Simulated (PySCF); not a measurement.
# C9H8O2Si (SMILES O=C(O)c1cccc2c1C=C[SiH2]2): what the fields show

```xyz
20

O     3.5119    0.3427   -0.8112
C     2.4926   -0.2782   -0.6360
O     2.4548   -1.6079   -0.8033
C     1.2046    0.3519   -0.2256
C     1.2832    1.7398   -0.0167
C     0.1768    2.4812    0.3664
C    -1.0524    1.8399    0.5494
C    -1.1602    0.4703    0.3486
C    -0.0327   -0.2996   -0.0418
C    -0.3249   -1.7421   -0.2125
C    -1.5889   -2.1604    0.0153
Si   -2.6298   -0.6913    0.5022
H     3.3530   -1.8633   -1.0644
H     2.2544    2.2142   -0.1683
H     0.2675    3.5582    0.5232
H    -1.9265    2.4240    0.8510
H     0.4774   -2.4155   -0.5130
H    -1.8634   -3.2114   -0.0961
H    -3.7446   -0.3752   -0.4426
H    -3.1956   -0.7576    1.8844
```

Geometry: PBE0-D3(BJ)/def2-SVP.

These are results of PBE0/pcSseg-1, SCF density, gas phase, non-relativistic in PySCF 2.14.0, not measurements.

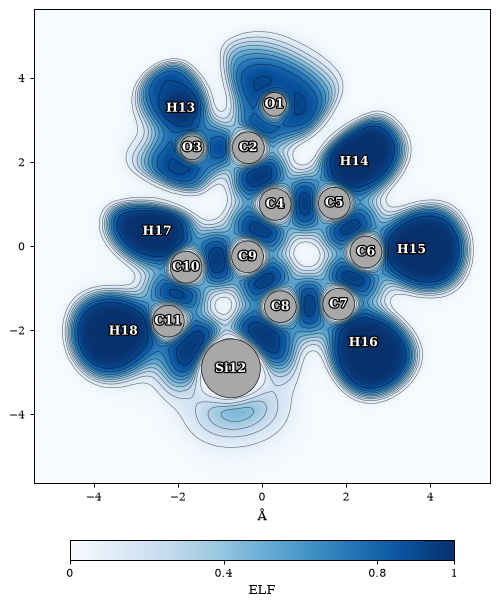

Figure 1. ELF on the plane of atoms C7, C6 and H15. Grey discs cover the atomic cores.

Question: What does the map show?

Answer:
- The section cuts through O, C, Si and H sites.
- C–O (1.21 Å): the ELF peaks at about 0.85 between the atoms; a short, multiple covalent bond.
- C–C (1.35 Å): the ELF peaks at about 0.90 between the atoms: localised, covalent bonding.
- C–Si (1.87 Å): the ELF peaks at about 0.95 between the atoms (a covalent bond).
- O–H (0.97 Å): the ELF climbs to about 1 towards the hydrogen, as it does in any bond to H (a covalent bond by its length).
- C–O (1.34 Å): the ELF peaks at about 0.90 between the atoms: a polar covalent bond.
- The ELF also peaks beside O1, away from the bonds: lone-pair regions.

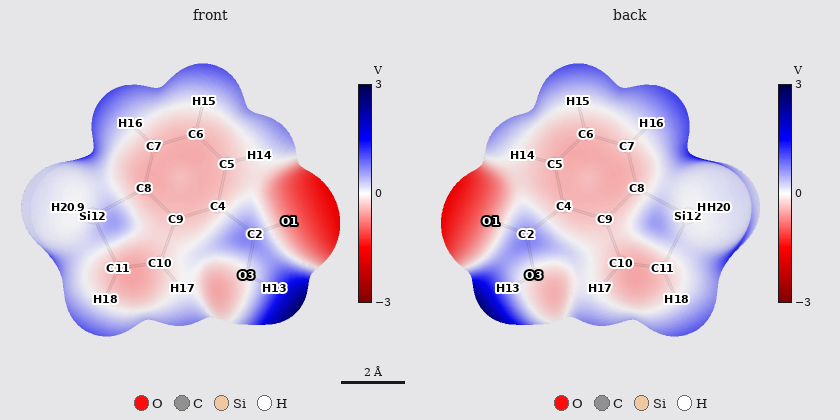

Figure 2. The molecular electrostatic potential painted on the density surface at 0.002 e/bohr³, seen from the front and from behind; the colour scale runs from red (negative) to blue (positive).

Question: Which sites attract a positive test charge, and which a negative one?

Answer: A positive charge is drawn to the negative regions and a negative charge to the positive ones. The most negative region (about −1.5 V) lies over O1, the most positive (about +2.5 V) over H13. O1 is a likely acceptor of a hydrogen bond.

Run time: the PBE0/pcSseg-1 NMR shielding run behind this (20 atoms in its input) took 2.3 min of wall time on one thread of Arm Neoverse N1, with a peak memory of 1.4 GiB. The host was shared with other jobs.
